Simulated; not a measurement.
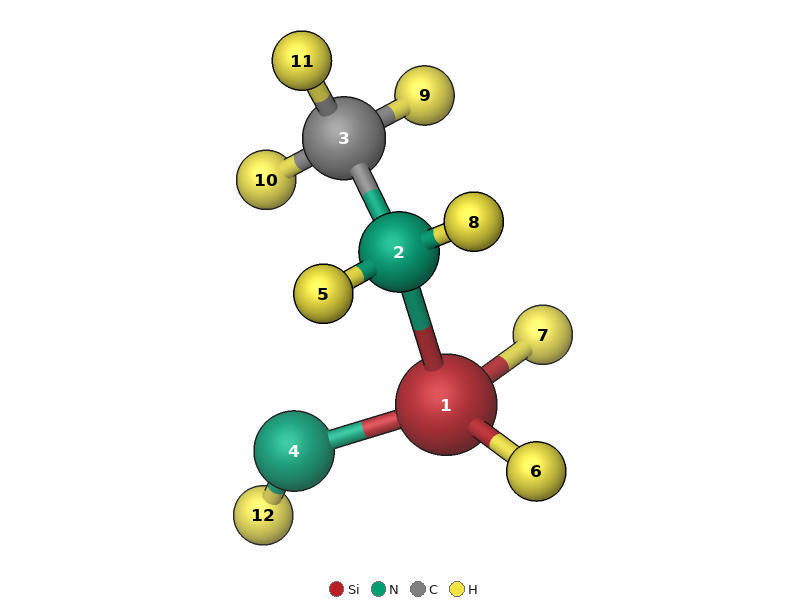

Numbered structure. The geometry was computed by an optimisation with PBE0-D4/def2-TZVP.

Estimate the angles N2–Si1–N4, N2–Si1–H6, N2–Si1–H7, N4–Si1–H6, N4–Si1–H7, Si1–N2–C3, Si1–N2–H5, Si1–N2–H8, C3–N2–H5, C3–N2–H8, N2–C3–H9, N2–C3–H10, N2–C3–H11, Si1–N4–H12.

```tsv
angle	degrees
N2–Si1–N4	96.5
N2–Si1–H6	96.0
N2–Si1–H7	98.4
N4–Si1–H6	124.5
N4–Si1–H7	126.7
Si1–N2–C3	112.8
Si1–N2–H5	99.7
Si1–N2–H8	114.0
C3–N2–H5	109.1
C3–N2–H8	111.8
N2–C3–H9	108.8
N2–C3–H10	106.8
N2–C3–H11	111.3
Si1–N4–H12	127.7
```

Cost: the PBE0-D4/def2-TZVP run behind this (12 atoms in its input) needed 92 s of wall time on 4 threads (processor not recorded). The program was a development build.
